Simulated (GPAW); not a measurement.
**Si2Mo (I4/mmm): the Mo L₃ absorption edge**

Aim: the near-edge shape at the Mo L₃ edge of Si2Mo (I4/mmm), and what the core hole does to it.

Program: GPAW 26.7.0. Level of theory: X-ray absorption from dipole matrix elements to empty bands, plane-wave PAW PBE. Results are calculated unless marked as measured.

The database entry behind the starting cell is an old determination (1927), so it need not match the best structure at ambient conditions.

### 1. The structure

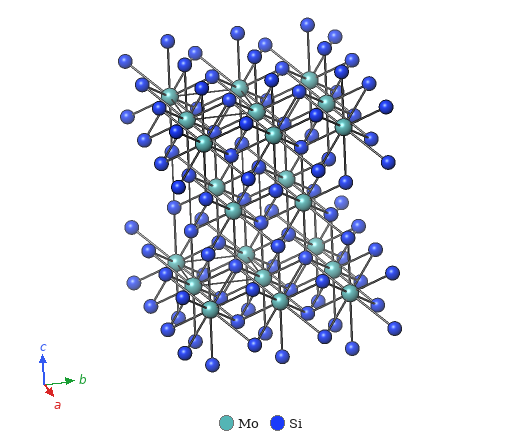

The cell as given, slightly off an axis (molybdenum teal, silicon blue). 2×2×1 cells are drawn. This picture shows the conventional cell, with its axes. Some periodic images of atoms are drawn too.

Coordinates:

```cif
data_structure
_symmetry_space_group_name_H-M 'P 1'
_symmetry_Int_Tables_number 1
_cell_length_a 4.5353
_cell_length_b 4.5353
_cell_length_c 4.5353
_cell_angle_alpha 138.684
_cell_angle_beta 138.684
_cell_angle_gamma 59.857
_cell_volume 40.25
loop_
_atom_site_label
_atom_site_type_symbol
_atom_site_fract_x
_atom_site_fract_y
_atom_site_fract_z
_atom_site_occupancy
Mo1 Mo 0.00000 0.00000 0.00000 1
Si2 Si 0.66700 0.66700 0.00000 1
Si3 Si 0.33300 0.33300 0.00000 1
```

### 2. The field without a hole

A plain self-consistent run shows whether there is a gap, which decides the set-up of the core-hole run.

Input file scf.py:

```python
import numpy as np
from ase import Atoms
from ase.parallel import parprint, paropen
from gpaw import GPAW, PW, FermiDirac, Mixer, MixerDif, setup_paths
from gpaw.test import gen
setup_paths.insert(0, '.')
gen('Mo', name='nch2p', xcname='PBE', corehole=(2, 1, 0), write_xml=True)
from gpaw.mpi import world
world.barrier()

atoms = Atoms('MoSi2',
    cell=[[-1.6, 1.6, 3.9305],
     [1.6, -1.6, 3.9305],
     [1.6, 1.6, -3.9305]],
    scaled_positions=[[0, 0, 0],
     [0.667, 0.667, 0],
     [0.333, 0.333, 0]],
    pbc=True)
atoms.calc = calc = GPAW(legacy_gpaw=True, mode=PW(430, force_complex_dtype=True), xc='PBE', setups={0: 'nch2p'},
    kpts={'size': (11, 11, 11), 'gamma': True}, occupations=FermiDirac(0.05),
    charge=0, mixer=Mixer(0.1, 5, 50), maxiter=150,
    convergence={'density': 0.0001, 'eigenstates': 1e-6}, txt='scf.txt')
energy = atoms.get_potential_energy() + calc.get_reference_energy()
ef = calc.get_fermi_level()
out = dict(energy=energy, fermi=ef, forces=atoms.get_forces().tolist())
parprint(f'all-electron energy {energy:.4f} eV, Fermi level {ef:.4f} eV')
ev = np.array([[calc.get_eigenvalues(k, s) for k in range(len(calc.get_ibz_k_points()))] for s in range(calc.get_number_of_spins())])
out['homo'], out['lumo'], out['counts'] = ev[ev < ef].max(), ev[ev > ef].min(), sorted(set((ev < ef).sum((0, 2)).tolist()))
out['filled'] = (ev[:, 0] < ef).sum(1).tolist()
import json
with paropen('out.json', 'w') as f:
    json.dump(out, f)
```

Launch:

```
$ OMP_NUM_THREADS=1 mpirun -n 4 gpaw python scf.py
```

Numbers of over 12 decimals in the logs are rounded to 6 here.

Output:

```text
Input parameters:
  convergence: {density: 0.0001,
                eigenstates: 1e-06}
  kpts: {gamma: True,
         size: (11, 11, 11)}
  maxiter: 150
  mixer: {backend: pulay,
          beta: 0.1,
          method: separate,
          nmaxold: 5,
          weight: 50}
  mode: {ecut: 430.0,
         force_complex_dtype: True,
         name: pw}
  occupations: {fixmagmom: False,
                name: fermi-dirac,
                width: 0.05}
  setups: {0: nch2p}
  xc: PBE

Initialize ...

[... PAW data sets ...]

Reference energy: -125906.762241  # eV

Spin-paired calculation

[... convergence settings ...]
Symmetries present (total): 16
  [... symmetry matrices ...]

1331 k-points: 11 x 11 x 11 Monkhorst-Pack grid
126 k-points in the irreducible part of the Brillouin zone
       k-points in crystal coordinates                weights
   0:     0.00000000    0.00000000    0.00000000          1/1331
   1:     0.09090909   -0.09090909    0.00000000          4/1331
   2:     0.09090909   -0.09090909    0.09090909          4/1331
   3:     0.09090909    0.00000000    0.00000000          8/1331
   4:     0.09090909    0.09090909   -0.09090909          2/1331
   5:     0.18181818   -0.18181818    0.00000000          4/1331
   6:     0.18181818   -0.18181818    0.09090909          8/1331
   7:     0.18181818   -0.18181818    0.18181818          4/1331
   8:     0.18181818   -0.09090909    0.00000000         16/1331
   9:     0.18181818   -0.09090909    0.09090909          8/1331
          ...
 125:     0.45454545    0.45454545    0.45454545          8/1331

Wave functions: Plane wave expansion
  Cutoff energy: 430.000 eV
  Number of coefficients (min, max): 804, 849
  Pulay-stress correction: 0.000000 eV/Ang^3 (de/decut=0.000000)
  Using FFTW library
  Wavefunction extrapolation:
    Improved wavefunction reuse through dual PAW basis

Occupation numbers: Fermi-Dirac:
  width: 0.0500  # eV

Eigensolver
   Davidson(niter=2)

Densities:
  Coarse grid: 24*24*24 grid
  Fine grid: 48*48*48 grid
  Total Charge: 0.000000

Density mixing:
  Method: separate
  Backend: pulay
  Linear mixing parameter: 0.1
  old densities: 5
  Width of damping distribution: 1.1
  Damping of long wavelength oscillations: 50

[... Hamiltonian set-up ...]
Number of atoms: 3
Number of atomic orbitals: 21
Number of bands in calculation: 18
Number of valence electrons: 22
Bands to converge: occupied

... initialized

Initializing position-dependent things.

Density initialized from atomic densities
Creating initial wave functions:
  18 bands from LCAO basis set

       Si

       Si

       Mo

Atomic positions and initial magnetic moments

Positions:
   0 Mo     0.000000    0.000000    0.000000    ( 0.0000,  0.0000,  0.0000)
   1 Si    -0.000000    0.000000    5.243287    ( 0.0000,  0.0000,  0.0000)
   2 Si     0.000000   -0.000000    2.617713    ( 0.0000,  0.0000,  0.0000)

Unit cell:
           periodic     x           y           z      points  spacing
  1. axis:    yes   -1.600000    1.600000    3.930500    24     0.1235
  2. axis:    yes    1.600000   -1.600000    3.930500    24     0.1235
  3. axis:    yes    1.600000    1.600000   -3.930500    24     0.0943

  Lengths:   4.535287   4.535287   4.535287
  Angles:  138.683989 138.683989  59.857036

Effective grid spacing dv^(1/3) = 0.1428

iter:   1   -24.459696
iter:   2   -23.971676   -0.98  -1.11
iter:   3   -23.547251   -1.32  -1.18
iter:   4   -23.644307   -2.01  -1.32
iter:   5   -23.512930   -1.58  -1.36
iter:   6   -23.497799   -3.05  -2.13
iter:   7   -23.497929   -3.57  -2.50
iter:   8   -23.498442c  -3.66  -2.58
iter:   9   -23.497563c  -4.29  -2.83
iter:  10   -23.497561c  -5.25  -3.55
iter:  11   -23.497558c  -6.99c -3.88
iter:  12   -23.497558c  -7.25c -3.93
iter:  13   -23.497557c  -7.34c -4.33c

Converged after 13 iterations.

Dipole moment: (0.000000, -0.000000, 0.000000) |e|*Ang

Energy contributions relative to reference atoms: (reference = -125906.762241)

Kinetic:         +1.222794
Potential:       -1.814472
External:        +0.000000
XC:             -22.619977
Entropy (-ST):   -0.002933
Local:           -0.284434
SIC:             +0.000000
--------------------------
Free energy:    -23.499023
Extrapolated:   -23.497557

Showing only first 2 kpts
 Kpt  Band  Eigenvalues  Occupancy
  0     9      9.48223    2.00000
  0    10     12.53336    0.00038
  0    11     15.20656    0.00000
  0    12     15.75927    0.00000

  1     9     10.22903    2.00000
  1    10     11.66271    1.99971
  1    11     14.57429    0.00000
  1    12     15.48221    0.00000

Fermi level: 12.10437

No gap
No difference between direct/indirect transitions

Forces in eV/Ang:
  0 Mo    0.00000    0.00000    0.00000
  1 Si   -0.00000   -0.00000   -0.26214
  2 Si   -0.00000    0.00000    0.26214
Scalar-relativistic atomic PBE calculation for Mo (Molybdenum, Z=42)
Core hole in 2p state (2p occupation: 6.0)
750 radial gridpoints.
|------------------------------------------------|
|------------------------------------------------|
[... the atom generator's iteration count ...]

Energy contributions:
-------------------------
Kinetic:    +4170.986762
XC:          -123.440067
Potential:  -8094.899286
-------------------------
Total:      -4047.352591

state      eigenvalue         ekin         rmax
-----------------------------------------------
1s^2.0 :  -727.913409   923.883297        0.023
2s^2.0 :  -102.830121   186.951624        0.130
2p^6.0 :   -91.979552   179.937345        0.104
3s^2.0 :   -17.503128    49.305791        0.384
3p^6.0 :   -13.938035    45.590070        0.377
3d^10.0:    -8.121184    40.160970        0.323
4s^2.0 :    -2.363253    11.014222        0.989
4p^6.0 :    -1.414509     8.855203        1.072
4d^5.0 :    -0.137943     3.934393        1.383
5s^1.0 :    -0.150085     1.099519        2.948
5p^0.0 :    -0.038372     0.455888        4.116
-----------------------------------------------
(units: Bohr and Hartree)

Generating PAW setup
Kinetic energy of the core from tauc = 4155.145834656084
Cutoffs:
rc(s)=2.340
rc(p)=2.450
rc(d)=2.450
rc(vbar)=2.340
rc(comp)=2.270
rc(nct)=2.450

Kinetic energy of the core states: 4075.055618
Charge: 0.0
Core electrons: 28.0
Valence electrons: 14.0
Pseudo-core charge: 0.000407
Shape function alpha=1.941
Pseudo-electron charge 7.296005
state    eigenvalue         norm
--------------------------------
4s(2) :    -2.363253     0.496925
5s(1) :    -0.150085     0.978120
4p(6) :    -1.414509     0.335875
5p(0) :    -0.038372     0.985136
4d(5) :    -0.137943     0.661676
*d    :     0.862057
--------------------------------

Diagonalizing with gridspacing h=0.050

state   all-electron     PAW
-------------------------------
4s:      -2.363253    -2.363925
4p:      -1.414509    -1.415820
4d:      -0.137943    -0.139490
*f:                    0.064731
-------------------------------
all-electron energy -125930.2598 eV, Fermi level 12.1044 eV
```

The job ended after 12 s (4 MPI ranks of Intel Xeon 6975P-C (Granite Rapids), shared host; peak memory 0.2 GiB).

The mesh shows no gap, so the system is treated as a metal and the core electron is put at the Fermi level (neutral cell).

### 3. Spectrum without a core hole, Mo atom 1

Without a hole the spectrum is the empty density of states of the right symmetry on the absorber, weighted by matrix elements. It needs only the small cell and serves as the baseline. The data set with a hole of occupation 0 only carries the core orbital.

The absorber has 10 Si at 2.62 Å and 4 Mo at 3.20 Å (14-fold, site symmetry 4/mmm).

Input file xas.py:

```python
import numpy as np
from ase import Atoms
from ase.parallel import parprint, paropen
from gpaw import GPAW, PW, FermiDirac, Mixer, MixerDif, setup_paths
from gpaw.test import gen
setup_paths.insert(0, '.')
gen('Mo', name='nch2p', xcname='PBE', corehole=(2, 1, 0), write_xml=True)
from gpaw.mpi import world
world.barrier()

atoms = Atoms('MoSi2',
    cell=[[-1.6, 1.6, 3.9305],
     [1.6, -1.6, 3.9305],
     [1.6, 1.6, -3.9305]],
    scaled_positions=[[0, 0, 0],
     [0.667, 0.667, 0],
     [0.333, 0.333, 0]],
    pbc=True)
atoms.calc = calc = GPAW(legacy_gpaw=True, mode=PW(430, force_complex_dtype=True), xc='PBE', setups={0: 'nch2p'},
    kpts={'size': (15, 15, 15), 'gamma': True}, occupations=FermiDirac(0.1),
    charge=0, mixer=Mixer(0.1, 5, 50), maxiter=150,
    convergence={'density': 0.0001, 'eigenstates': 1e-6}, txt='scf.txt')
energy = atoms.get_potential_energy() + calc.get_reference_energy()
ef = calc.get_fermi_level()
out = dict(energy=energy, fermi=ef, forces=atoms.get_forces().tolist())
parprint(f'all-electron energy {energy:.4f} eV, Fermi level {ef:.4f} eV')
ev = np.array([[calc.get_eigenvalues(k, s) for k in range(len(calc.get_ibz_k_points()))] for s in range(calc.get_number_of_spins())])
out['homo'], out['lumo'], out['counts'] = ev[ev < ef].max(), ev[ev > ef].min(), sorted(set((ev < ef).sum((0, 2)).tolist()))
out['filled'] = (ev[:, 0] < ef).sum(1).tolist()

from ase.units import Ha
from gpaw.xas import dipole_matrix_elements
nb = int(calc.get_number_of_electrons() / 2) + 32
top = nb
nscf = calc.fixed_density(kpts={'size': (11, 11, 11), 'gamma': True},
    convergence={'eigenstates': 1.0}, txt='nscf.txt')
nscf.diagonalize_full_hamiltonian(nbands=nb)
cell = atoms.cell.array
ops = [cell.T @ U.T @ np.linalg.inv(cell.T) for U in nscf.wfs.kd.symmetry.op_scc]
E = np.arange(-25, 34, 0.1)
fwhm = np.interp(E, [4, 25], [1.78, 3.5])
Y, X, zero, highest = 0, 0, 1e9, 1e9
for spin in range(nscf.get_number_of_spins()):
    wfs = nscf.wfs
    mine = wfs.bd.get_slice()  # this rank's bands
    A = dipole_matrix_elements(wfs.setups[0])
    eps = np.zeros((wfs.kd.nibzkpts, nb))
    d = np.zeros((3, A.shape[1], wfs.kd.nibzkpts, nb), complex)
    for kpt in wfs.kpt_u:
        if kpt.s == spin and 0 in kpt.P_ani:
            eps[kpt.k, mine] = kpt.eps_n * Ha
            d[:, :, kpt.k, mine] = (kpt.weight * wfs.nspins / 2) ** 0.5 * np.inner(A, kpt.P_ani[0])
    world.sum(eps)
    world.sum(d)
    T = np.einsum('amkn,bmkn->abkn', d, d.conj()).real
    T = sum(np.einsum('ai,ijkn,bj->abkn', R, T, R) for R in ops) / len(ops)
    empty = eps > ef
    zero, highest = min(zero, eps[empty].min()), min(highest, eps[:, top - 1].min())
    lines = [(eps, T, empty)] if spin == 0 else lines + [(eps, T, empty)]
for eps, T, empty in lines:
    f = np.einsum('aakn->akn', T).reshape(3, -1)
    x = eps.ravel() - zero
    w = np.interp(x, E, fwhm) / 2.35482
    g = np.exp(-0.5 * ((E[:, None] - x) / w) ** 2) / (w * (2 * np.pi) ** 0.5)
    Y = Y + (f * empty.ravel()) @ g.T
    X = X + (f * ~empty.ravel()) @ g.T
out.update(E=E.round(2).tolist(), xas=Y.tolist(), xes=X.tolist(), zero=zero, valid=highest - zero, nk=len(eps), nb=nb)
for i in range(0, len(E), 10):
    parprint(f'{E[i]:7.2f}', *(f'{v:10.3e}' for v in Y[:, i]))
import json
with paropen('out.json', 'w') as f:
    json.dump(out, f)
```

Launch:

```
$ OMP_NUM_THREADS=1 mpirun -n 4 gpaw python xas.py
```

Output:

```text
Input parameters:
  convergence: {density: 0.0001,
                eigenstates: 1e-06}
  kpts: {gamma: True,
         size: (15, 15, 15)}
  maxiter: 150
  mixer: {backend: pulay,
          beta: 0.1,
          method: separate,
          nmaxold: 5,
          weight: 50}
  mode: {ecut: 430.0,
         force_complex_dtype: True,
         name: pw}
  occupations: {fixmagmom: False,
                name: fermi-dirac,
[...]
*d    :     0.862057
--------------------------------

Diagonalizing with gridspacing h=0.050

state   all-electron     PAW
-------------------------------
4s:      -2.363253    -2.363925
4p:      -1.414509    -1.415820
4d:      -0.137943    -0.139490
*f:                    0.064731
-------------------------------
all-electron energy -125930.2602 eV, Fermi level 12.1124 eV
[...]
32.00  7.344e-06  7.344e-06  8.908e-06
  33.00  7.158e-06  7.158e-06  8.915e-06
[key lines of the parts left out:]
Converged after 13 iterations.
Dipole moment: (0.000000, -0.000000, 0.000000) |e|*Ang
Free energy:    -23.503398
Fermi level: 12.11238
```

The job ended after 50 s (4 MPI ranks; peak memory 0.32 GiB).

The Mo L₃ spectrum, Mo atom 1, no core hole (energy from the lowest empty level; intensity scaled to a mean of 1 over the first 20 eV; polarised curves are means over the symmetry-equivalent atoms):

```csv
E (eV),isotropic,ε ⊥ c,ε ∥ c
-2.0,0.00,0.00,0.00
-0.5,0.20,0.22,0.17
1.0,1.51,1.60,1.34
2.5,2.56,2.60,2.49
4.0,2.01,1.92,2.20
5.5,1.38,1.37,1.40
7.0,1.03,1.04,1.02
8.5,0.81,0.77,0.90
10.0,0.69,0.67,0.74
11.5,0.60,0.62,0.57
13.0,0.61,0.65,0.53
14.5,0.51,0.52,0.51
16.0,0.42,0.39,0.48
17.5,0.46,0.44,0.52
19.0,0.52,0.54,0.49
20.5,0.51,0.55,0.43
22.0,0.42,0.44,0.39
23.5,0.36,0.37,0.33
25.0,0.33,0.35,0.30
26.5,0.32,0.33,0.30
28.0,0.34,0.34,0.34
29.5,0.39,0.39,0.41
31.0,0.46,0.43,0.50
```

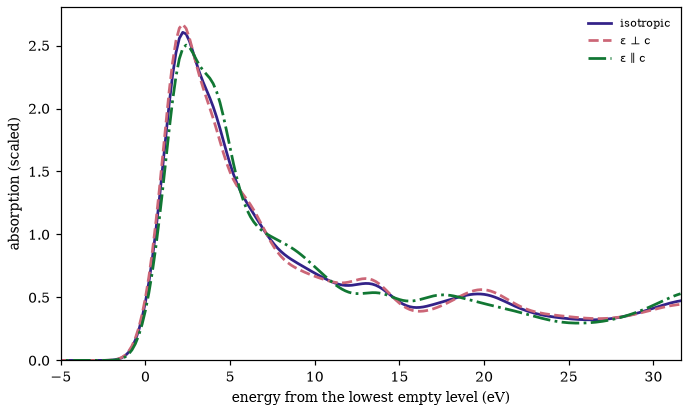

The Mo L₃ edge, Mo atom 1, no core hole: main maxima at 2.2 and 19.6 eV.

Main maxima below 30 eV (height): 2.2 eV (2.60) and 19.6 eV (0.53). At an L edge the dipole rule selects empty d (and weakly s) states on the absorber, and the strong line at the onset measures the empty part of its d band.

The same matrix elements for filled bands give the Mo L₃ emission of Mo atom 1 (ground-state approximation; energy from the lowest empty level, largest value 1):

```csv
E (eV),emission
-24.0,0.00
-22.5,0.00
-21.0,0.00
-19.5,0.00
-18.0,0.00
-16.5,0.00
-15.0,0.00
-13.5,0.00
-12.0,0.00
-10.5,0.01
-9.0,0.04
-7.5,0.05
-6.0,0.10
-4.5,0.21
-3.0,0.79
-1.5,0.82
0.0,0.23
1.5,0.01
3.0,0.00
```

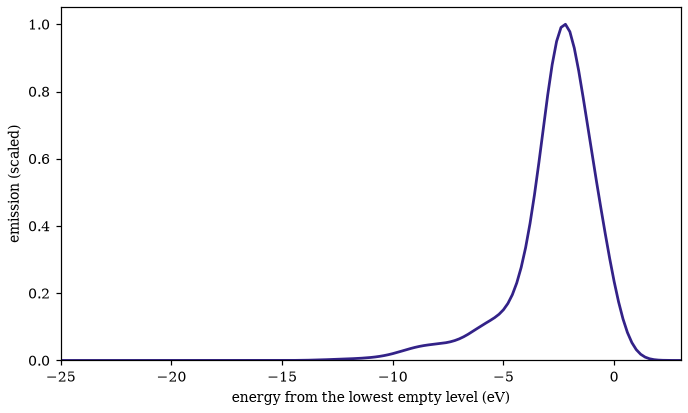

X-ray emission from the filled bands.

Emission maxima: -2.2 eV (1.00).

### 4. Supercell without a hole, the energy reference

The photon energy needs a difference of total energies, so the cell and mesh of the coming hole run are first run without a hole.

Changes to scf.py since step 2:

```diff
@@ -10,12 +10,24 @@
 
-atoms = Atoms('MoSi2',
-    cell=[[-1.6, 1.6, 3.9305],
-     [1.6, -1.6, 3.9305],
-     [1.6, 1.6, -3.9305]],
+atoms = Atoms('Mo5Si10',
+    cell=[[1.6, 4.8, -3.9305],
+     [4.8, -1.6, -3.9305],
+     [-1.6, -4.8, -3.9305]],
     scaled_positions=[[0, 0, 0],
-     [0.667, 0.667, 0],
-     [0.333, 0.333, 0]],
+     [0.2, 0.4, 0.4],
+     [0.6, 0.2, 0.2],
+     [0.4, 0.8, 0.8],
+     [0.8, 0.6, 0.6],
+     [0.333, 0, 0.333],
+     [0.533, 0.4, 0.733],
+     [0.933, 0.2, 0.533],
+     [0.733, 0.8, 0.133],
+     [0.133, 0.6, 0.933],
+     [0.667, 0, 0.667],
+     [0.867, 0.4, 0.067],
+     [0.267, 0.2, 0.867],
+     [0.067, 0.8, 0.467],
+     [0.467, 0.6, 0.267]],
     pbc=True)
 atoms.calc = calc = GPAW(legacy_gpaw=True, mode=PW(430, force_complex_dtype=True), xc='PBE', setups={0: 'nch2p'},
-    kpts={'size': (11, 11, 11), 'gamma': True}, occupations=FermiDirac(0.05),
+    kpts={'size': (5, 5, 5), 'gamma': True}, occupations=FermiDirac(0.1),
     charge=0, mixer=Mixer(0.1, 5, 50), maxiter=150,
```

Launch:

```
$ OMP_NUM_THREADS=1 mpirun -n 4 gpaw python scf.py
```

Output:

```text
Input parameters:
  convergence: {density: 0.0001,
                eigenstates: 1e-06}
  kpts: {gamma: True,
         size: (5, 5, 5)}
  maxiter: 150
  mixer: {backend: pulay,
          beta: 0.1,
          method: separate,
          nmaxold: 5,
          weight: 50}
  mode: {ecut: 430.0,
         force_complex_dtype: True,
         name: pw}
  occupations: {fixmagmom: False,
                name: fermi-dirac,
[...]
5s(1) :    -0.150085     0.978120
4p(6) :    -1.414509     0.335875
5p(0) :    -0.038372     0.985136
4d(5) :    -0.137943     0.661676
*d    :     0.862057
--------------------------------

Diagonalizing with gridspacing h=0.050

state   all-electron     PAW
-------------------------------
4s:      -2.363253    -2.363925
4p:      -1.414509    -1.415820
4d:      -0.137943    -0.139490
*f:                    0.064731
-------------------------------
all-electron energy -629651.2981 eV, Fermi level 12.1339 eV
[key lines of the parts left out:]
Converged after 18 iterations.
Dipole moment: (0.000000, 0.000000, 0.000000) |e|*Ang
Free energy:   -117.518805
Fermi level: 12.13394
```

Wall time 32 s (4 MPI ranks); peak memory 0.32 GiB; 2.1 min of CPU time.

Reference energy: -629651.298 eV with the cores included.

(Part 1 of 3 ends here.)

[Banner, clock and machine lines of the logs are left out without a mark of their own.]

[Logs are printed without paths, hosts, clocks, repeated set-up lines and the standing remarks that a program may print on its own settings, such as how far it seeks lower states.]

[Hosts, paths, dates, database ids (printed as entryN), source tags and the programs' standing remarks are cut or masked in the printed files.]

[Lists of maxima count a maximum above −3 eV only where it reaches 4 % of the highest in the window and stands out from its surroundings by 2 % of it (1.5 % where it reaches 55 %); shoulders and weaker maxima are passed over, and of the rest the first, up to two pre-edge ones and the few strongest are named.]
